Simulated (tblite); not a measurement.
Geometry relaxation of C₃H₉FSi (part 3 of 4)

Continued. System: C₃H₉FSi, SMILES C[Si](C)(C)F. Method: GFN2-xTB geometry optimisation, gas phase (tblite 0.8.0). 

Geometry of the input (Å):
```
C  -1.4402  1.0874  0.0078
Si -0.0165  -0.0114  0.0340
C  1.6713  0.6970  0.3166
C  -0.2075  -1.8160  -0.1127
H  -1.2316  2.0140  -0.5324
H  -1.6887  1.4047  1.0436
H  -2.3560  0.6210  -0.4108
H  1.9811  1.1961  -0.6270
H  2.4196  -0.0528  0.5818
H  1.6156  1.5014  1.0776
H  0.6779  -2.3107  -0.5395
H  -1.1185  -2.1199  -0.6502
H  -0.3209  -2.2344  0.9508
F  0.1763  0.0690  -1.7049
```

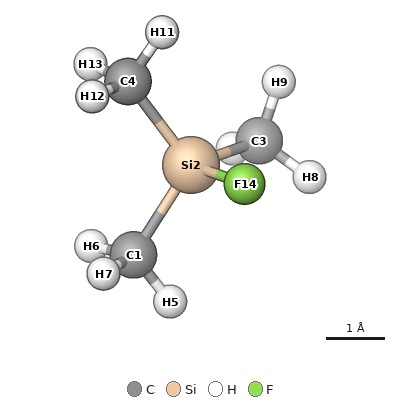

The geometry at step 67 of the log (ball-and-stick view, seen at a tilt; atoms are numbered from 1 in the order of the input).

Trajectory as extended XYZ, continued
```
14
Properties=species:S:1:pos:R:3:forces:R:3 step=53 energy=-476.70998
C    -1.4620    1.0837    0.0017   -0.0150   0.0300   0.0130
Si    0.0534    0.0298   -0.4319    0.0260  -0.0090   0.0090
C     1.6834    0.7098    0.2697    0.0150   0.0230   0.0150
C    -0.2191   -1.8009   -0.0186    0.0100  -0.0280  -0.0090
H    -1.3532    2.0973   -0.3752   -0.0110  -0.0120   0.0250
H    -1.6220    1.1421    1.0741    0.0180   0.0160  -0.0170
H    -2.3632    0.6661   -0.4385    0.0040   0.0130  -0.0140
H     2.1638    1.3704   -0.4480   -0.0340  -0.0120   0.0270
H     2.3862   -0.0878    0.4971   -0.0250   0.0270  -0.0090
H     1.5258    1.2767    1.1833    0.0120  -0.0280  -0.0290
H     0.6097   -2.4058   -0.3752   -0.0010  -0.0100   0.0030
H    -1.1211   -2.1708   -0.4983    0.0040  -0.0200   0.0290
H    -0.3149   -1.9724    1.0497   -0.0100   0.0190  -0.0370
F     0.1950    0.1073   -2.0552    0.0070  -0.0090  -0.0080
14
Properties=species:S:1:pos:R:3:forces:R:3 step=54 energy=-476.71062
C    -1.4603    1.0846   -0.0011   -0.0150   0.0380   0.0130
Si    0.0522    0.0262   -0.4337    0.0380  -0.0080   0.0120
C     1.6814    0.7101    0.2673    0.0220   0.0310   0.0220
C    -0.2186   -1.8029   -0.0140    0.0070  -0.0270  -0.0120
H    -1.3378    2.1004   -0.3677   -0.0210  -0.0090   0.0300
H    -1.6250    1.1342    1.0713    0.0130   0.0190  -0.0240
H    -2.3640    0.6817   -0.4506    0.0240   0.0080  -0.0080
H     2.1509    1.3893   -0.4413   -0.0470  -0.0300   0.0420
H     2.3955   -0.0832    0.4781   -0.0500   0.0470  -0.0140
H     1.5195    1.2597    1.1915    0.0300  -0.0380  -0.0460
H     0.6108   -2.4075   -0.3695   -0.0020  -0.0150   0.0010
H    -1.1207   -2.1732   -0.4926   -0.0010  -0.0310   0.0230
H    -0.3147   -1.9728    1.0543   -0.0070   0.0240  -0.0290
F     0.1925    0.0990   -2.0572    0.0080  -0.0090  -0.0100
14
Properties=species:S:1:pos:R:3:forces:R:3 step=56 energy=-476.71172
C    -1.4590    1.0840   -0.0115   -0.0060   0.0380   0.0150
Si    0.0526    0.0206   -0.4437    0.0240   0.0030   0.0020
C     1.6798    0.7094    0.2581    0.0490   0.0460   0.0450
C    -0.2185   -1.8023    0.0002   -0.0050  -0.0030  -0.0130
H    -1.3082    2.1112   -0.3344   -0.0350  -0.0160   0.0340
H    -1.6423    1.0948    1.0601   -0.0020   0.0250  -0.0610
H    -2.3631    0.7194   -0.4957    0.0920   0.0030   0.0220
H     2.1154    1.4450   -0.4185   -0.0720  -0.0810   0.0900
H     2.4232   -0.0734    0.4107   -0.1080   0.0980  -0.0290
H     1.5158    1.1980    1.2176    0.0640  -0.0460  -0.0950
H     0.6094   -2.4144   -0.3441    0.0010  -0.0230  -0.0060
H    -1.1231   -2.1780   -0.4673   -0.0140  -0.0440  -0.0140
H    -0.3169   -1.9520    1.0701    0.0100   0.0120   0.0160
F     0.1968    0.0831   -2.0670    0.0030  -0.0130  -0.0050
14
Properties=species:S:1:pos:R:3:forces:R:3 step=57 energy=-476.71288
C    -1.4583    1.0847   -0.0115    0.0370   0.0000   0.0060
Si    0.0527    0.0197   -0.4471    0.0010   0.0120  -0.0040
C     1.6776    0.7094    0.2581   -0.0200   0.0010   0.0160
C    -0.2177   -1.8031   -0.0020   -0.0130   0.0080  -0.0090
H    -1.3094    2.1111   -0.3319   -0.0130   0.0380   0.0070
H    -1.6373    1.0952    1.0593   -0.0120   0.0150  -0.0090
H    -2.3632    0.7226   -0.4925    0.0530  -0.0220   0.0000
H     2.1127    1.4429   -0.4149   -0.0290   0.0010   0.0090
H     2.4193   -0.0699    0.4123   -0.0340   0.0060  -0.0240
H     1.5142    1.1955    1.2149    0.0280   0.0110   0.0090
H     0.6100   -2.4168   -0.3434    0.0040  -0.0200  -0.0070
H    -1.1229   -2.1824   -0.4648   -0.0160  -0.0370  -0.0290
H    -0.3162   -1.9464    1.0684    0.0160   0.0000   0.0360
F     0.2003    0.0833   -2.0702   -0.0010  -0.0120   0.0000
14
Properties=species:S:1:pos:R:3:forces:R:3 step=59 energy=-476.70234
C    -1.4581    1.0815   -0.0380   -0.1420   0.0840   0.0460
Si    0.0616    0.0186   -0.4516   -0.0570  -0.0020  -0.0180
C     1.6896    0.7110    0.2352    0.2790   0.1200   0.1720
C    -0.2265   -1.7890    0.0462   -0.0050   0.0040  -0.0140
H    -1.2637    2.1389   -0.2360   -0.0930  -0.2190   0.0680
H    -1.7372    0.9793    1.0150    0.0580   0.0800  -0.2750
H    -2.3248    0.7849   -0.6390    0.2530   0.0900   0.1610
H     2.0232    1.5799   -0.3520   -0.1170  -0.3540   0.3060
H     2.4919   -0.0414    0.2059   -0.3100   0.3380  -0.0030
H     1.5709    1.0251    1.2827    0.1210  -0.0770  -0.4510
H     0.5929   -2.4257   -0.2730    0.0040  -0.0070   0.0030
H    -1.1354   -2.1728   -0.4060   -0.0180  -0.0310  -0.0250
H    -0.3300   -1.8946    1.1212    0.0240  -0.0070   0.0120
F     0.2073    0.0499   -2.0761    0.0020  -0.0200   0.0180
14
Properties=species:S:1:pos:R:3:forces:R:3 step=60 energy=-476.71488
C    -1.4584    1.0840   -0.0181    0.0250  -0.0050  -0.0120
Si    0.0561    0.0214   -0.4432   -0.0180   0.0020  -0.0070
C     1.6833    0.7106    0.2527   -0.0430  -0.0190  -0.0060
C    -0.2217   -1.7980    0.0128   -0.0060  -0.0070  -0.0130
H    -1.3019    2.1186   -0.3057   -0.0050   0.0390   0.0050
H    -1.6740    1.0641    1.0448    0.0030   0.0180   0.0260
H    -2.3462    0.7333   -0.5366    0.0220  -0.0150  -0.0170
H     2.0886    1.4779   -0.3981   -0.0070   0.0480  -0.0270
H     2.4388   -0.0612    0.3521    0.0230  -0.0520  -0.0200
H     1.5414    1.1498    1.2328   -0.0040   0.0440   0.0670
H     0.6034   -2.4177   -0.3250    0.0050  -0.0140  -0.0020
H    -1.1272   -2.1765   -0.4515   -0.0080  -0.0280  -0.0080
H    -0.3212   -1.9358    1.0844    0.0090   0.0020   0.0110
F     0.2007    0.0751   -2.0670    0.0040  -0.0130   0.0020
14
Properties=species:S:1:pos:R:3:forces:R:3 step=61 energy=-476.71557
C    -1.4576    1.0850   -0.0198    0.0210  -0.0010  -0.0190
Si    0.0555    0.0194   -0.4426   -0.0160   0.0010  -0.0100
C     1.6823    0.7111    0.2515   -0.0250  -0.0220  -0.0060
C    -0.2218   -1.7994    0.0160   -0.0100  -0.0060  -0.0100
H    -1.2942    2.1210   -0.2989   -0.0050   0.0380   0.0050
H    -1.6798    1.0590    1.0416   -0.0010   0.0150   0.0250
H    -2.3437    0.7428   -0.5474    0.0300  -0.0160  -0.0070
H     2.0775    1.4897   -0.3927   -0.0110   0.0390  -0.0170
H     2.4449   -0.0567    0.3357    0.0030  -0.0330  -0.0200
H     1.5433    1.1373    1.2380    0.0020   0.0360   0.0590
H     0.6035   -2.4193   -0.3209    0.0020  -0.0130  -0.0010
H    -1.1275   -2.1787   -0.4474   -0.0060  -0.0270  -0.0100
H    -0.3217   -1.9356    1.0879    0.0120   0.0020   0.0090
F     0.2012    0.0702   -2.0665    0.0030  -0.0140   0.0020
14
Properties=species:S:1:pos:R:3:forces:R:3 step=63 energy=-476.71639
C    -1.4560    1.0864   -0.0218    0.0230   0.0090  -0.0080
Si    0.0548    0.0172   -0.4426   -0.0110  -0.0030  -0.0050
C     1.6809    0.7117    0.2502   -0.0240  -0.0110   0.0020
C    -0.2222   -1.8013    0.0194   -0.0100  -0.0060  -0.0050
H    -1.2865    2.1241   -0.2912   -0.0020   0.0340   0.0020
H    -1.6856    1.0542    1.0381   -0.0020   0.0090   0.0160
H    -2.3394    0.7527   -0.5587    0.0180  -0.0200  -0.0070
H     2.0654    1.5025   -0.3859   -0.0120   0.0330  -0.0150
H     2.4499   -0.0513    0.3179    0.0040  -0.0310  -0.0170
H     1.5458    1.1241    1.2437    0.0040   0.0240   0.0440
H     0.6036   -2.4217   -0.3166   -0.0060  -0.0060   0.0030
H    -1.1280   -2.1820   -0.4431    0.0010  -0.0230  -0.0070
H    -0.3220   -1.9355    1.0919    0.0150   0.0040  -0.0040
F     0.2012    0.0645   -2.0664    0.0020  -0.0140   0.0000
14
Properties=species:S:1:pos:R:3:forces:R:3 step=64 energy=-476.71704
C    -1.4547    1.0878   -0.0235    0.0170   0.0110  -0.0070
Si    0.0544    0.0154   -0.4419   -0.0080  -0.0040  -0.0040
C     1.6799    0.7123    0.2492   -0.0140  -0.0090   0.0010
C    -0.2226   -1.8027    0.0224   -0.0100  -0.0050  -0.0040
H    -1.2796    2.1267   -0.2846   -0.0010   0.0320   0.0000
H    -1.6916    1.0499    1.0347   -0.0020   0.0060   0.0130
H    -2.3355    0.7609   -0.5689    0.0180  -0.0190  -0.0040
H     2.0544    1.5135   -0.3803   -0.0130   0.0260  -0.0080
H     2.4547   -0.0465    0.3021   -0.0050  -0.0190  -0.0150
H     1.5486    1.1124    1.2486    0.0060   0.0170   0.0350
H     0.6034   -2.4233   -0.3128   -0.0080  -0.0040   0.0040
H    -1.1283   -2.1844   -0.4397    0.0030  -0.0210  -0.0050
H    -0.3222   -1.9358    1.0952    0.0140   0.0040  -0.0070
F     0.2009    0.0593   -2.0658    0.0020  -0.0130   0.0000
14
Properties=species:S:1:pos:R:3:forces:R:3 step=66 energy=-476.71779
C    -1.4525    1.0899   -0.0253    0.0120   0.0120  -0.0050
Si    0.0536    0.0129   -0.4414   -0.0060  -0.0040  -0.0020
C     1.6782    0.7131    0.2483   -0.0130  -0.0060   0.0010
C    -0.2231   -1.8048    0.0255   -0.0080  -0.0030  -0.0020
H    -1.2713    2.1302   -0.2771    0.0010   0.0270  -0.0030
H    -1.6976    1.0459    1.0307   -0.0020   0.0020   0.0130
H    -2.3304    0.7707   -0.5798    0.0110  -0.0170  -0.0040
H     2.0411    1.5259   -0.3733   -0.0100   0.0230  -0.0070
H     2.4591   -0.0404    0.2845   -0.0020  -0.0170  -0.0120
H     1.5514    1.0993    1.2540    0.0060   0.0090   0.0290
H     0.6034   -2.4255   -0.3088   -0.0090  -0.0020   0.0040
H    -1.1285   -2.1882   -0.4360    0.0050  -0.0170  -0.0020
H    -0.3220   -1.9361    1.0986    0.0110   0.0040  -0.0090
F     0.2004    0.0526   -2.0654    0.0020  -0.0120  -0.0010
14
Properties=species:S:1:pos:R:3:forces:R:3 step=67 energy=-476.71832
C    -1.4509    1.0916   -0.0269    0.0070   0.0120  -0.0040
Si    0.0531    0.0110   -0.4410   -0.0050  -0.0030  -0.0010
C     1.6768    0.7138    0.2476   -0.0060  -0.0040   0.0010
C    -0.2235   -1.8064    0.0281   -0.0060  -0.0010  -0.0010
H    -1.2646    2.1330   -0.2710    0.0020   0.0210  -0.0050
H    -1.7026    1.0422    1.0275   -0.0010   0.0000   0.0100
H    -2.3262    0.7786   -0.5887    0.0090  -0.0140  -0.0020
H     2.0303    1.5361   -0.3675   -0.0090   0.0150   0.0000
H     2.4627   -0.0354    0.2700   -0.0060  -0.0080  -0.0100
H     1.5538    1.0883    1.2584    0.0070   0.0030   0.0190
H     0.6032   -2.4273   -0.3053   -0.0090   0.0000   0.0030
H    -1.1287   -2.1912   -0.4329    0.0050  -0.0130   0.0000
H    -0.3218   -1.9361    1.1015    0.0090   0.0030  -0.0100
F     0.2000    0.0472   -2.0651    0.0030  -0.0110  -0.0010
14
Properties=species:S:1:pos:R:3:forces:R:3 step=69 energy=-476.71910
C    -1.4477    1.0950   -0.0296   -0.0030   0.0090  -0.0040
Si    0.0521    0.0073   -0.4402   -0.0030   0.0010  -0.0020
C     1.6742    0.7152    0.2462    0.0040  -0.0040   0.0010
C    -0.2242   -1.8094    0.0326   -0.0040   0.0030   0.0000
H    -1.2524    2.1381   -0.2599    0.0030   0.0100  -0.0070
H    -1.7114    1.0361    1.0215   -0.0010  -0.0020   0.0060
H    -2.3184    0.7930   -0.6046    0.0060  -0.0080   0.0030
H     2.0102    1.5541   -0.3565   -0.0060   0.0060   0.0070
H     2.4687   -0.0257    0.2439   -0.0100   0.0040  -0.0070
H     1.5585    1.0683    1.2659    0.0080  -0.0060   0.0060
H     0.6029   -2.4306   -0.2992   -0.0060   0.0020   0.0020
H    -1.1288   -2.1969   -0.4273    0.0050  -0.0070   0.0020
H    -0.3214   -1.9362    1.1064    0.0050   0.0010  -0.0070
F     0.1994    0.0372   -2.0644    0.0030  -0.0090   0.0000
14
Properties=species:S:1:pos:R:3:forces:R:3 step=70 energy=-476.71943
C    -1.4459    1.0969   -0.0312   -0.0100   0.0090  -0.0040
Si    0.0515    0.0053   -0.4399   -0.0030   0.0030  -0.0020
C     1.6727    0.7159    0.2454    0.0150  -0.0010   0.0020
C    -0.2246   -1.8110    0.0354   -0.0020   0.0040   0.0010
H    -1.2453    2.1411   -0.2533    0.0020  -0.0010  -0.0070
H    -1.7167    1.0322    1.0178    0.0000  -0.0020   0.0000
H    -2.3138    0.8014   -0.6141    0.0060  -0.0030   0.0070
H     1.9985    1.5648   -0.3499   -0.0060  -0.0070   0.0170
H     2.4723   -0.0199    0.2283   -0.0180   0.0170  -0.0040
H     1.5614    1.0562    1.2704    0.0100  -0.0120  -0.0090
H     0.6027   -2.4325   -0.2955   -0.0040   0.0040   0.0010
H    -1.1289   -2.2002   -0.4238    0.0040  -0.0030   0.0030
H    -0.3212   -1.9361    1.1093    0.0020   0.0000  -0.0060
F     0.1990    0.0313   -2.0641    0.0030  -0.0080   0.0000
14
Properties=species:S:1:pos:R:3:forces:R:3 step=72 energy=-476.71978
C    -1.4429    1.1003   -0.0341   -0.0190   0.0050  -0.0040
Si    0.0505    0.0018   -0.4391   -0.0010   0.0050  -0.0030
C     1.6703    0.7173    0.2438    0.0320   0.0020   0.0040
C    -0.2253   -1.8136    0.0403   -0.0010   0.0070   0.0020
H    -1.2330    2.1461   -0.2418   -0.0010  -0.0170  -0.0060
H    -1.7264    1.0251    1.0112    0.0010  -0.0010  -0.0090
H    -2.3054    0.8162   -0.6309    0.0050   0.0050   0.0140
H     1.9779    1.5832   -0.3376   -0.0040  -0.0250   0.0310
H     2.4783   -0.0090    0.2007   -0.0270   0.0350  -0.0010
H     1.5672    1.0343    1.2777    0.0120  -0.0190  -0.0300
H     0.6022   -2.4356   -0.2890    0.0000   0.0060   0.0000
H    -1.1290   -2.2057   -0.4177    0.0020   0.0040   0.0040
H    -0.3211   -1.9357    1.1145   -0.0010  -0.0020  -0.0020
F     0.1985    0.0209   -2.0635    0.0030  -0.0050   0.0010
14
Properties=species:S:1:pos:R:3:forces:R:3 step=73 energy=-476.71988
C    -1.4427    1.1007   -0.0345   -0.0150   0.0020  -0.0040
Si    0.0504    0.0016   -0.4391   -0.0010   0.0040  -0.0020
C     1.6701    0.7174    0.2435    0.0220   0.0000   0.0030
C    -0.2254   -1.8137    0.0409   -0.0010   0.0060   0.0020
H    -1.2319    2.1464   -0.2404    0.0000  -0.0130  -0.0070
H    -1.7277    1.0240    1.0102    0.0010   0.0000  -0.0070
H    -2.3042    0.8178   -0.6328   -0.0010   0.0040   0.0110
H     1.9757    1.5851   -0.3356   -0.0010  -0.0150   0.0230
H     2.4787   -0.0073    0.1973   -0.0160   0.0230  -0.0030
H     1.5685    1.0312    1.2782    0.0080  -0.0150  -0.0200
H     0.6021   -2.4359   -0.2882    0.0010   0.0070   0.0000
H    -1.1291   -2.2061   -0.4168    0.0010   0.0040   0.0040
H    -0.3212   -1.9354    1.1152    0.0000  -0.0020  -0.0010
F     0.1985    0.0197   -2.0634    0.0020  -0.0050   0.0000
14
Properties=species:S:1:pos:R:3:forces:R:3 step=75 energy=-476.72028
C    -1.4401    1.1043   -0.0395   -0.0060  -0.0130  -0.0020
Si    0.0495   -0.0016   -0.4384    0.0040   0.0000   0.0000
C     1.6684    0.7189    0.2401    0.0040  -0.0040   0.0050
C    -0.2266   -1.8147    0.0497    0.0000   0.0020   0.0020
H    -1.2167    2.1517   -0.2222   -0.0030  -0.0150  -0.0030
H    -1.7454    1.0092    0.9980    0.0020   0.0080  -0.0100
H    -2.2911    0.8385   -0.6595   -0.0200   0.0080   0.0060
H     1.9471    1.6119   -0.3124    0.0070   0.0000   0.0130
H     2.4874    0.0115    0.1525    0.0110  -0.0010  -0.0090
H     1.5825    0.9924    1.2871   -0.0020  -0.0060  -0.0070
H     0.6003   -2.4389   -0.2769    0.0080   0.0100   0.0000
H    -1.1298   -2.2109   -0.4055   -0.0080   0.0120  -0.0010
H    -0.3221   -1.9318    1.1243    0.0010  -0.0020   0.0070
F     0.1984    0.0049   -2.0627    0.0020   0.0010  -0.0020
14
Properties=species:S:1:pos:R:3:forces:R:3 step=76 energy=-476.72043
C    -1.4396    1.1052   -0.0424   -0.0050  -0.0150  -0.0050
Si    0.0494   -0.0026   -0.4384    0.0060  -0.0030   0.0000
C     1.6684    0.7194    0.2380    0.0090  -0.0040   0.0070
C    -0.2274   -1.8142    0.0548   -0.0010  -0.0010   0.0030
H    -1.2101    2.1535   -0.2123   -0.0070  -0.0180   0.0010
H    -1.7555    0.9999    0.9910    0.0020   0.0120  -0.0150
H    -2.2851    0.8489   -0.6739   -0.0200   0.0090   0.0090
H     1.9337    1.6258   -0.2994    0.0070  -0.0050   0.0180
H     2.4926    0.0211    0.1280    0.0090   0.0010  -0.0100
H     1.5910    0.9707    1.2913   -0.0030  -0.0030  -0.0120
H     0.5991   -2.4397   -0.2703    0.0100   0.0110   0.0020
H    -1.1306   -2.2118   -0.3990   -0.0100   0.0140  -0.0030
H    -0.3231   -1.9285    1.1297    0.0030  -0.0010   0.0080
F     0.1991   -0.0020   -2.0625    0.0010   0.0030  -0.0030
14
Properties=species:S:1:pos:R:3:forces:R:3 step=78 energy=-476.72083
C    -1.4421    1.1028   -0.0487    0.0070  -0.0090  -0.0080
Si    0.0508   -0.0016   -0.4396    0.0070  -0.0090   0.0010
C     1.6720    0.7188    0.2333   -0.0040  -0.0070   0.0060
C    -0.2291   -1.8093    0.0652   -0.0040  -0.0060   0.0040
H    -1.2060    2.1530   -0.1946   -0.0100  -0.0040   0.0040
H    -1.7756    0.9781    0.9768    0.0010   0.0170  -0.0080
H    -2.2778    0.8629   -0.6992   -0.0170   0.0000   0.0050
H     1.9181    1.6476   -0.2733    0.0020   0.0070   0.0070
H     2.5027    0.0363    0.0836    0.0160  -0.0150  -0.0150
H     1.6102    0.9288    1.2960   -0.0060   0.0060   0.0090
H     0.5961   -2.4382   -0.2564    0.0050   0.0070   0.0060
H    -1.1337   -2.2070   -0.3855   -0.0070   0.0100  -0.0090
H    -0.3262   -1.9169    1.1408    0.0110   0.0000   0.0040
F     0.2024   -0.0098   -2.0635   -0.0010   0.0050  -0.0040
14
Properties=species:S:1:pos:R:3:forces:R:3 step=79 energy=-476.72091
C    -1.4434    1.1012   -0.0517    0.0010  -0.0030  -0.0050
Si    0.0517   -0.0010   -0.4401    0.0050  -0.0090   0.0000
C     1.6742    0.7184    0.2313    0.0090  -0.0060   0.0080
C    -0.2301   -1.8069    0.0699   -0.0030  -0.0050   0.0020
H    -1.2054    2.1524   -0.1869   -0.0110  -0.0020   0.0030
H    -1.7848    0.9686    0.9704    0.0040   0.0170  -0.0130
H    -2.2753    0.8681   -0.7101   -0.0060  -0.0020   0.0090
H     1.9124    1.6567   -0.2623   -0.0030  -0.0060   0.0130
H     2.5076    0.0420    0.0642   -0.0040   0.0000  -0.0090
H     1.6189    0.9112    1.2981   -0.0020   0.0030  -0.0050
H     0.5947   -2.4371   -0.2501    0.0020   0.0030   0.0070
H    -1.1354   -2.2041   -0.3800   -0.0040   0.0060  -0.0080
H    -0.3274   -1.9115    1.1458    0.0120   0.0000   0.0010
F     0.2041   -0.0123   -2.0638   -0.0010   0.0040  -0.0030
14
Properties=species:S:1:pos:R:3:forces:R:3 step=81 energy=-476.72098
C    -1.4442    1.0998   -0.0518    0.0050   0.0030  -0.0040
Si    0.0524   -0.0003   -0.4409    0.0000  -0.0030   0.0000
C     1.6753    0.7177    0.2315   -0.0060  -0.0030   0.0010
C    -0.2302   -1.8059    0.0694   -0.0010  -0.0020   0.0010
H    -1.2090    2.1513   -0.1882   -0.0050   0.0040  -0.0030
H    -1.7834    0.9690    0.9708    0.0020   0.0090   0.0010
H    -2.2776    0.8649   -0.7074   -0.0060  -0.0070   0.0010
H     1.9170    1.6539   -0.2634   -0.0040   0.0040   0.0020
H     2.5070    0.0393    0.0676    0.0080  -0.0110  -0.0090
H     1.6182    0.9140    1.2971   -0.0020   0.0010   0.0110
H     0.5947   -2.4363   -0.2502   -0.0010   0.0000   0.0050
H    -1.1360   -2.2022   -0.3807    0.0020   0.0030  -0.0040
H    -0.3272   -1.9100    1.1455    0.0090  -0.0010  -0.0020
F     0.2047   -0.0097   -2.0647   -0.0010   0.0030  -0.0010
14
Properties=species:S:1:pos:R:3:forces:R:3 step=82 energy=-476.72100
C    -1.4441    1.1001   -0.0516   -0.0010   0.0000  -0.0020
Si    0.0524   -0.0005   -0.4404    0.0000  -0.0010   0.0000
C     1.6752    0.7176    0.2319    0.0010  -0.0070   0.0010
C    -0.2302   -1.8063    0.0690    0.0010   0.0000  -0.0010
H    -1.2093    2.1514   -0.1890   -0.0040   0.0040  -0.0050
H    -1.7830    0.9704    0.9714    0.0040   0.0080  -0.0020
H    -2.2778    0.8641   -0.7066   -0.0030  -0.0050   0.0030
H     1.9172    1.6530   -0.2648   -0.0020   0.0020   0.0040
H     2.5070    0.0385    0.0691    0.0000  -0.0030  -0.0050
H     1.6178    0.9161    1.2973    0.0000  -0.0020   0.0050
H     0.5948   -2.4363   -0.2508    0.0000  -0.0010   0.0030
H    -1.1358   -2.2023   -0.3816    0.0010   0.0030  -0.0020
H    -0.3268   -1.9109    1.1450    0.0060  -0.0010   0.0000
F     0.2045   -0.0094   -2.0643    0.0000   0.0020  -0.0010
```

Run time: the GFN2-xTB geometry optimisation behind this (14 atoms in its input) needed 0.81 s (wall time) on one thread of Arm Neoverse V2. The host was shared, so the time is rough.
